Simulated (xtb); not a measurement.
# CuBr2 (SMILES [Br][Cu][Br]) at 3 levels

Aim: a comparison of 3 runs (GFN0-xTB, GFN1-xTB, GFN2-xTB) of CuBr2. 

The calculation is run with xtb 6.7.1.

3 further runs of the same task are left out: 3 set aside as unsound or not needed.

## (1) The molecule

CuBr2: 3 atoms, total charge 0, spin state doublet. SMILES: `[Br][Cu][Br]`. Geometry: a GFN2-xTB relaxation, a rough one for these elements and not checked as a minimum.

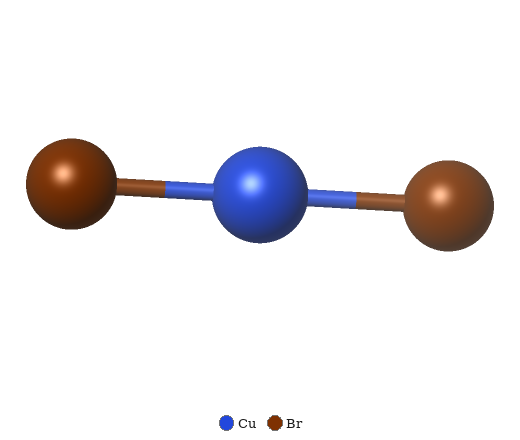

Viewed from a chosen angle; copper blue, bromine brown.

## (2) Energy and gradient at GFN0-xTB (run 1)

.CHRG reads:

```
0
```

.UHF reads:

```
1
```

input.xyz reads:

```xyz
3
Br2Cu
Cu     0.000010     0.000010     0.000050
Br    -0.015510    -0.019500     2.211600
Br     0.015500     0.019500    -2.211650
```

Command:

```sh
xtb input.xyz --grad --gfn 0 | tee run.log
```

The program printed:

```text
* xtb version 6.7.1
[...]
          :  # basis functions                  30          :
[...]
          :  # electrons                        25          :
[...]
 Zeroth order Hamiltonian       ...        0 min,  0.000 sec ( 19.543%)
[...]
         ::                     SUMMARY                     ::
         :::::::::::::::::::::::::::::::::::::::::::::::::::::
         :: total energy             -11.920719249960 Eh    ::
         :: gradient norm              0.009758285457 Eh/a0 ::
         :: HOMO-LUMO gap              6.604823148760 eV    ::
         ::.................................................::
         :: H0 energy                -11.862150727770 Eh    ::
         :: repulsion energy           0.010607470660 Eh    ::
         :: electrostat energy        -0.068543504238 Eh    ::
         :: -> Gsolv                   0.000000000000 Eh    ::
         ::    -> Gsasa                0.000000000000 Eh    ::
         ::    -> Gshift               0.000000000000 Eh    ::
         :: dispersion energy         -0.000632488612 Eh    ::
         :: short-range corr.          0.000000000000 Eh    ::
         :: add. restraining           0.000000000000 Eh    ::
         :: total charge               0.000000000000 e     ::
         :::::::::::::::::::::::::::::::::::::::::::::::::::::
[...]
        13        1.5046           -0.3972948             -10.8109 (HOMO)
        14                         -0.1545720              -4.2061 (LUMO)
[...]
     #   Z          covCN         q      C6AA      α(0)
     1  29          1.653     0.397   163.529    28.532
     2  35          0.827    -0.198   185.892    21.997
     3  35          0.827    -0.198   185.892    21.997
[...]
     #   Z sym  total        # sym  WBO       # sym  WBO       # sym  WBO
 ---------------------------------------------------------------------------
     1  29      1.821 --     2      0.911     3      0.910
     2  35      0.960 --     1      0.911
     3  35      0.959 --     1      0.910
 ---------------------------------------------------------------------------
[...]
          | TOTAL ENERGY              -11.920719249960 Eh   |
          | GRADIENT NORM               0.009758285457 Eh/α |
          | HOMO-LUMO GAP               6.604823148760 eV   |
           -------------------------------------------------
[...]
```

Standard error:

```text
normal termination of xtb
```

Wall time 0.018 s (1 thread of Arm Neoverse V2, shared host).

## (3) Energy and gradient at GFN1-xTB (run 2)

.CHRG is that of step 2.

.UHF is that of step 2.

coord reads:

```
$coord
      0.000018897261      0.000018897261      0.000094486306  cu
     -0.029309652193     -0.036849659430      4.179318297222  br
      0.029290754932      0.036849659430     -4.179412783529  br
$end
```

Command:

```sh
xtb coord --grad --gfn 1 --json -P 1 | tee run.log
```

The program printed:

```text
* xtb version 6.7.1
[...]
          :  # basis functions                  30          :
[...]
          :  # electrons                        25          :
[...]
          :  Hamiltonian                  GFN1-xTB          :
[...]
          :  net charge                          0          :
          :  unpaired electrons                  1          :
[...]
   *** convergence criteria satisfied after 11 iterations ***
[...]
         ::                     SUMMARY                     ::
         :::::::::::::::::::::::::::::::::::::::::::::::::::::
         :: total energy             -12.305491248097 Eh    ::
         :: gradient norm              0.004610571201 Eh/a0 ::
         :: HOMO-LUMO gap              6.729735710553 eV    ::
         ::.................................................::
         :: SCC energy               -12.325416775993 Eh    ::
         :: -> electrostatic           0.007808125769 Eh    ::
         :: repulsion energy           0.020967121596 Eh    ::
         :: dispersion energy         -0.001041593699 Eh    ::
         :: halogen bond corr.         0.000000000000 Eh    ::
         :: add. restraining           0.000000000000 Eh    ::
         :: total charge              -0.000000000000 e     ::
         :::::::::::::::::::::::::::::::::::::::::::::::::::::
[...]
        13        1.5015           -0.4120657             -11.2129 (HOMO)
        14                         -0.1647525              -4.4831 (LUMO)
[...]
     #   Z sym  total        # sym  WBO       # sym  WBO       # sym  WBO
 ---------------------------------------------------------------------------
     1  29      2.373 --     2      1.187     3      1.187
     2  35      1.229 --     1      1.187
     3  35      1.229 --     1      1.187
 ---------------------------------------------------------------------------
[...]
          | TOTAL ENERGY              -12.305491248097 Eh   |
          | GRADIENT NORM               0.004610571201 Eh/α |
          | HOMO-LUMO GAP               6.729735710553 eV   |
           -------------------------------------------------
[...]
```

Standard error:

```text
normal termination of xtb
```

It took 0.018 s on 1 thread of Arm Neoverse V2, shared host.

## (4) Energy and gradient at GFN2-xTB (run 3)

struc.xyz reads:

```xyz
3
CuBr2
Cu     0.00001000     0.00001000     0.00005000
Br    -0.01551000    -0.01950000     2.21160000
Br     0.01550000     0.01950000    -2.21165000
```

Command:

```sh
xtb struc.xyz --gfn 2 --chrg 0 --uhf 1 --json --grad > xtb.out 2> xtb.err
```

The program printed:

```text
* xtb version 6.7.1
[...]
          :  # basis functions                  30          :
[...]
          :  # electrons                        25          :
[...]
          :  Hamiltonian                  GFN2-xTB          :
[...]
          :  net charge                          0          :
          :  unpaired electrons                  1          :
[...]
   *** convergence criteria satisfied after 20 iterations ***
[...]
         ::                     SUMMARY                     ::
         :::::::::::::::::::::::::::::::::::::::::::::::::::::
         :: total energy             -12.122385529499 Eh    ::
         :: gradient norm              0.000038487787 Eh/a0 ::
         :: HOMO-LUMO gap              9.389889481742 eV    ::
         ::.................................................::
         :: SCC energy               -12.131723436051 Eh    ::
         :: -> isotropic ES            0.022757172723 Eh    ::
         :: -> anisotropic ES          0.003866241322 Eh    ::
         :: -> anisotropic XC         -0.021586950609 Eh    ::
         :: -> dispersion             -0.002106784286 Eh    ::
         :: repulsion energy           0.009337906552 Eh    ::
         :: add. restraining           0.000000000000 Eh    ::
         :: total charge              -0.000000000016 e     ::
         :::::::::::::::::::::::::::::::::::::::::::::::::::::
[...]
        13        1.5004           -0.4377128             -11.9108 (HOMO)
        14                         -0.0926407              -2.5209 (LUMO)
[...]
     #   Z          covCN         q      C6AA      α(0)
     1  29          1.653     0.387   143.170    27.246
     2  35          0.827    -0.194   190.148    22.232
     3  35          0.827    -0.194   190.148    22.232
[...]
     #   Z sym  total        # sym  WBO       # sym  WBO       # sym  WBO
 ---------------------------------------------------------------------------
     1  29      1.704 --     2      0.852     3      0.852
     2  35      0.967 --     1      0.852     3      0.114
     3  35      0.966 --     1      0.852     2      0.114
 ---------------------------------------------------------------------------
[...]
molecular dipole:
                 x           y           z       tot (Debye)
 q only:        0.000       0.000       0.000
   full:        0.000       0.000      -0.000       0.000
molecular quadrupole (traceless):
[...]
          | TOTAL ENERGY              -12.122385529499 Eh   |
          | GRADIENT NORM               0.000038487787 Eh/α |
          | HOMO-LUMO GAP               9.389889481742 eV   |
           -------------------------------------------------
[...]
```

Standard error:

```text
normal termination of xtb
```

Run time: 0.022 s. Hardware: 1 thread of Arm Neoverse V2, shared host.

## (5) All runs side by side

```csv
run,level,energy (Eh),dipole moment (D),HOMO energy (eV),LUMO energy (eV),wall time
1,GFN0-xTB,-11.920719,0.00,-10.81,-4.21,0.018 s
2,GFN1-xTB,-12.305491,0.00,-11.21,-4.48,0.018 s
3,GFN2-xTB,-12.122386,0.00,-11.91,-2.52,0.022 s
```

## (6) Summary of results

| quantity | value |
| --- | --- |
| run 3: total energy | -12.12239 Eh |
| run 3: dipole moment | 0.00 D |
| run 3: HOMO energy (partly filled) | -11.91 eV |
| run 3: LUMO energy | -2.52 eV |
| run 3: dispersion energy | -5.53 kJ/mol |
| run 3: largest force on an atom | 0.001 eV/Å |
| run 3: mean polarisability (D4 model) | 71.7 bohr³ |

In words: Force-field and semi-empirical energies have zeros of their own, so their totals don't compare. All runs together took 0.058 s, the longest 0.022 s.
